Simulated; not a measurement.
# Simulated scanning tunnelling microscopy of Cu(311)

Constant-current images of Cu(311), simulated with LDA, 24 × 14 k-points in the plane, at a sample bias of −0.7 V and +0.7 V. Heights count from the topmost atom.

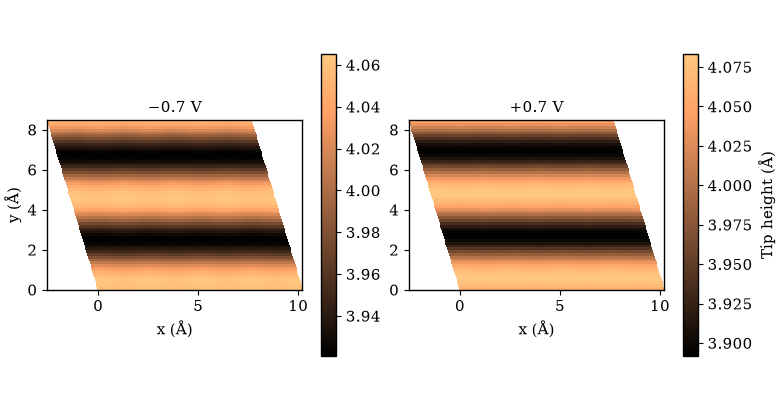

At −0.7 V, where electrons tunnel out of filled states of the sample, the tip stands highest along rows of Cu atoms, and its height varies by 0.14 Å. At +0.7 V, where electrons tunnel into empty states of the sample, the tip stands highest along rows of Cu atoms, and its height varies by 0.19 Å. Both polarities show the maximum at the same kind of site. The images rest on the density of states at the tip's centre (Tersoff–Hamann), without a real tip's shape or forces.

Measured cost: 8 min on 4 threads of Arm Neoverse N1, shared host (SCF and DOS, LDA, Cu, 9 atoms, k-mesh 24×14×1, cutoff 420 eV).
